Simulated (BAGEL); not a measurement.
# triplet AlCl: levels of theory compared

Aim: a comparison of 5 runs (UHF/STO-3G, ROHF/6-31G*, UHF/6-31G*, ROHF/aug-cc-pVTZ, UHF/aug-cc-pVTZ) of triplet AlCl. 

The results are computed with BAGEL 1.2.2.

3 further runs of the same task are left out: 3 set aside as unsound or not needed.

## (1) The molecule

The species is AlCl (2 atoms), meant as a triplet with charge 0. SMILES of the parent species: `[Al][Cl]`. The bond length is the one measured for the parent species. That shape belongs to the parent species and isn't relaxed for this state.

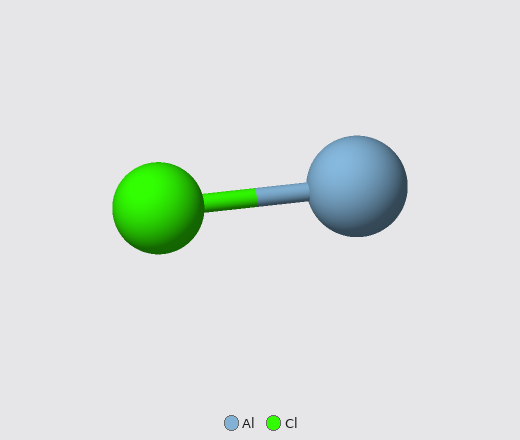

Viewed from a chosen angle; aluminium light blue, chlorine green.

## (2) The energy at UHF/STO-3G (density fitting with qzvpp-jkfit) (run 1)

Input file calc.json:

```json
{ "bagel" : [

{
  "title" : "molecule",
  "basis" : "sto-3g",
  "df_basis" : "qzvpp-jkfit",
  "angstrom" : true,
  "geometry" : [
    { "atom" : "Al", "xyz" : [    0.000000,    0.000000,    0.000000 ] },
    { "atom" : "Cl", "xyz" : [    0.000000,    0.000000,    2.130113 ] }
  ]
},
{ "title" : "uhf", "nopen" : 2 },
{ "title" : "print", "file" : "orbitals.molden", "orbitals" : true }

]}
```

Started as:

```sh
BAGEL_NUM_THREADS=1 BAGEL calc.json > calc.out
```

The program printed:

```text
* using 1 threads per process

  ===============================================================
  ===============================================================

  *** Geometry ***

  { "atom" : "Al", "xyz" : [      0.000000,      0.000000,      0.000000 ] },
  { "atom" : "Cl", "xyz" : [      0.000000,      0.000000,      4.025330 ] },

  Number of auxiliary basis functions:      256

  Since a DF basis is specified, we compute 2- and 3-index integrals:
    o Being stored without compression. Storage requirement is 0.001 GB

  Number of basis functions:       18
  Number of electrons      :       30

    * METHOD: MOLECULE                             0.04

  *** Open-shell HF ***

  === Nuclear Repulsion ===
    54.9023284483

      * DIIS with orbital gradients will be used.

  === UHF iteration (sto-3g) ===
      0       -693.49054719          0.01588736           0.00
      1       -693.51073256          0.00414883           0.00
      2       -693.51327983          0.00191652           0.00
      3       -693.51406326          0.00041041           0.00
      4       -693.51412256          0.00010992           0.00
      5       -693.51413114          0.00001025           0.00
      6       -693.51413116          0.00000188           0.00
      7       -693.51413116          0.00000052           0.00
      8       -693.51413116          0.00000008           0.00
      9       -693.51413116          0.00000001           0.01
     10       -693.51413116          0.00000000           0.00
    * SCF iteration converged.

    * S^2 (UHF) is 2.0008

    * Permanent dipole moment:
           (    0.000000,     0.000000,     2.029840) a.u.

    * METHOD: UHF                                  0.09

    * METHOD: PRINT                                0.00

  ===============================================================
```

Run time: 0.26 s. Hardware: 1 thread of Arm Neoverse V1, shared host.

## (3) The energy at ROHF/6-31G(d) (density fitting with qzvpp-jkfit, spherical functions) (run 2)

Input file job.json:

```json
{ "bagel" : [

{
  "title" : "molecule",
  "basis" : "6-31gs.json",
  "df_basis" : "qzvpp-jkfit",
  "angstrom" : true,
  "geometry" : [
    { "atom" : "Al", "xyz" : [       0.000000,       0.000000,       0.000000 ] },
    { "atom" : "Cl", "xyz" : [       0.000000,       0.000000,       2.130113 ] }
  ]
},

{ "title" : "rohf", "nopen" : 2 },

{ "title" : "print", "file" : "orbitals.molden", "orbitals" : true }

]}
```

The basis set 6-31G* is read from a file made from the Basis Set Exchange's data (not shown).

Started as:

```sh
BAGEL_NUM_THREADS=1 BAGEL job.json > job.out
```

The program printed:

```text
* using 1 threads per process

  ===============================================================
  ===============================================================

  *** Geometry ***

  { "atom" : "Al", "xyz" : [      0.000000,      0.000000,      0.000000 ] },
  { "atom" : "Cl", "xyz" : [      0.000000,      0.000000,      4.025330 ] },

  Number of auxiliary basis functions:      256

  Since a DF basis is specified, we compute 2- and 3-index integrals:
    o Being stored without compression. Storage requirement is 0.003 GB

  Number of basis functions:       36
  Number of electrons      :       30

    * METHOD: MOLECULE                             0.05

  *** Open-shell HF ***

  === Nuclear Repulsion ===
    54.9023284483

      * DIIS with orbital gradients will be used.

  === ROHF iteration (6-31gs.json) ===
      0       -701.31417679          0.01704774           0.01
      1       -701.35328786          0.00847029           0.01
      2       -701.36252367          0.00392732           0.01
      3       -701.36502102          0.00192664           0.01
      4       -701.36606163          0.00025664           0.01
      5       -701.36622321          0.00008806           0.01
      6       -701.36621700          0.00002469           0.01
      7       -701.36621811          0.00000524           0.01
      8       -701.36621895          0.00000145           0.01
      9       -701.36621899          0.00000053           0.01
     10       -701.36621902          0.00000011           0.01
     11       -701.36621901          0.00000003           0.01
     12       -701.36621901          0.00000001           0.01
    * SCF iteration converged.

    * S^2 (ROHF) is 2.0000

    * Permanent dipole moment:
           (    0.000000,     0.000000,     1.121944) a.u.

    * METHOD: ROHF                                 0.23

    * METHOD: PRINT                                0.00

  ===============================================================
```

Run time: 0.4 s. Hardware: 1 thread of Arm Neoverse V1, shared host.

## (4) A single-point energy at UHF/6-31G(d) (density fitting with qzvpp-jkfit, spherical functions) (run 3)

Input file hf.json:

```json
{ "bagel": [

{
  "title": "molecule",
  "basis": "6-31gs.json",
  "df_basis": "qzvpp-jkfit",
  "angstrom": true,
  "geometry": [
    { "atom": "Al", "xyz": [    0.000000,    0.000000,    0.000000 ] },
    { "atom": "Cl", "xyz": [    0.000000,    0.000000,    2.130113 ] }
  ]
},
{
  "title": "uhf",
  "nopen": 2
},
{
  "title": "print",
  "file": "orbitals.molden",
  "orbitals": true
}

]}
```

The basis set 6-31G* is read from a file made from the Basis Set Exchange's data (not shown).

Started as:

```sh
BAGEL_NUM_THREADS=1 BAGEL hf.json > hf.out
```

The program printed:

```text
* using 1 threads per process

  ===============================================================
  ===============================================================

  *** Geometry ***

  { "atom" : "Al", "xyz" : [      0.000000,      0.000000,      0.000000 ] },
  { "atom" : "Cl", "xyz" : [      0.000000,      0.000000,      4.025330 ] },

  Number of auxiliary basis functions:      256

  Since a DF basis is specified, we compute 2- and 3-index integrals:
    o Being stored without compression. Storage requirement is 0.003 GB

  Number of basis functions:       36
  Number of electrons      :       30

    * METHOD: MOLECULE                             0.05

  *** Open-shell HF ***

  === Nuclear Repulsion ===
    54.9023284483

      * DIIS with orbital gradients will be used.

  === UHF iteration (6-31gs.json) ===
      0       -701.31417679          0.01704774           0.01
      1       -701.35581541          0.00795466           0.01
      2       -701.36411848          0.00345146           0.01
      3       -701.36591965          0.00161353           0.01
      4       -701.36687141          0.00029035           0.01
      5       -701.36694421          0.00012625           0.01
      6       -701.36695515          0.00003943           0.01
      7       -701.36695760          0.00001000           0.01
      8       -701.36695780          0.00000303           0.01
      9       -701.36695782          0.00000094           0.01
     10       -701.36695782          0.00000029           0.01
     11       -701.36695782          0.00000009           0.01
     12       -701.36695782          0.00000003           0.01
     13       -701.36695782          0.00000001           0.01
     14       -701.36695782          0.00000001           0.01
    * SCF iteration converged.

    * S^2 (UHF) is 2.0026

    * Permanent dipole moment:
           (    0.000000,     0.000000,     1.112671) a.u.

    * METHOD: UHF                                  0.25

    * METHOD: PRINT                                0.00

  ===============================================================
```

It took 0.44 s on 1 thread of Arm Neoverse V1, shared host.

Run 4 isn't shown in full; the table further down has it.

## (5) The energy at UHF/aug-cc-pVTZ (density fitting with qzvpp-jkfit) (run 5)

Input file input.json:

```json
{ "bagel" : [

{
  "title" : "molecule",
  "basis" : "aug-cc-pvtz.json",
  "df_basis" : "qzvpp-jkfit",
  "angstrom" : "true",
  "geometry" : [
    { "atom" : "Al", "xyz" : [    0.000000,    0.000000,    0.000000 ] },
    { "atom" : "Cl", "xyz" : [    0.000000,    0.000000,    2.130113 ] }
  ]
},
{
  "title" : "uhf",
  "nopen" : 2
},
{
  "title" : "print",
  "file" : "orbitals.molden",
  "orbitals" : "true"
}

]}
```

The basis set aug-cc-pVTZ is read from a file made from the Basis Set Exchange's data (not shown).

Started as:

```sh
BAGEL_NUM_THREADS=1 BAGEL input.json > input.out
```

The program printed:

```text
* using 1 threads per process

  ===============================================================
  ===============================================================

  *** Geometry ***

  { "atom" : "Al", "xyz" : [      0.000000,      0.000000,      0.000000 ] },
  { "atom" : "Cl", "xyz" : [      0.000000,      0.000000,      4.025330 ] },

  Number of auxiliary basis functions:      256

  Since a DF basis is specified, we compute 2- and 3-index integrals:
    o Being stored without compression. Storage requirement is 0.020 GB

  Number of basis functions:      100
  Number of electrons      :       30

    * METHOD: MOLECULE                             0.09

  *** Open-shell HF ***

  === Nuclear Repulsion ===
    54.9023284483

      * DIIS with orbital gradients will be used.

  === UHF iteration (aug-cc-pvtz.json) ===
      0       -701.36631575          0.01272955           0.05
      1       -701.41860590          0.00689010           0.05
      2       -701.42996530          0.00299349           0.05
      3       -701.43251124          0.00110424           0.05
      4       -701.43376426          0.00021868           0.05
      5       -701.43382898          0.00011001           0.05
      6       -701.43385362          0.00004049           0.05
      7       -701.43385802          0.00001348           0.05
      8       -701.43385863          0.00000486           0.05
      9       -701.43385872          0.00000185           0.05
     10       -701.43385873          0.00000058           0.05
     11       -701.43385873          0.00000016           0.05
     12       -701.43385873          0.00000006           0.05
     13       -701.43385873          0.00000002           0.05
     14       -701.43385873          0.00000001           0.05
     15       -701.43385873          0.00000001           0.05
    * SCF iteration converged.

    * S^2 (UHF) is 2.0028

    * Permanent dipole moment:
           (    0.000000,     0.000000,     0.794824) a.u.

    * METHOD: UHF                                  0.89

    * METHOD: PRINT                                0.03

  ===============================================================
```

Wall time 1.1 s (1 thread of Arm Neoverse V1, shared host).

## (6) The series

```csv
run,level,energy (Eh),dipole moment (D),⟨S²⟩,wall time
1,UHF/STO-3G (density fitting with qzvpp-jkfit),-693.514131,5.16,2.001,0.26 s
2,"ROHF/6-31G* (density fitting with qzvpp-jkfit, spherical functions)",-701.366219,2.85,2.000,0.4 s
3,"UHF/6-31G* (density fitting with qzvpp-jkfit, spherical functions)",-701.366958,2.83,2.003,0.44 s
4,ROHF/aug-cc-pVTZ (density fitting with qzvpp-jkfit),-701.433052,2.04,2.000,1 s
5,UHF/aug-cc-pVTZ (density fitting with qzvpp-jkfit),-701.433859,2.02,2.003,1.1 s
```

## (7) What came out

| quantity | value |
| --- | --- |
| run 5: total energy | -701.43386 Eh |
| run 5: dipole moment | 2.02 D |
| run 5: ⟨S²⟩ | 2.003 |

In words: The dipole moment (its size) runs from 2.02 D (UHF/aug-cc-pVTZ) to 5.16 D (UHF/STO-3G). In run 1 the basis is minimal, so the values are rough. All runs together took 3.3 s, the longest 1.1 s.
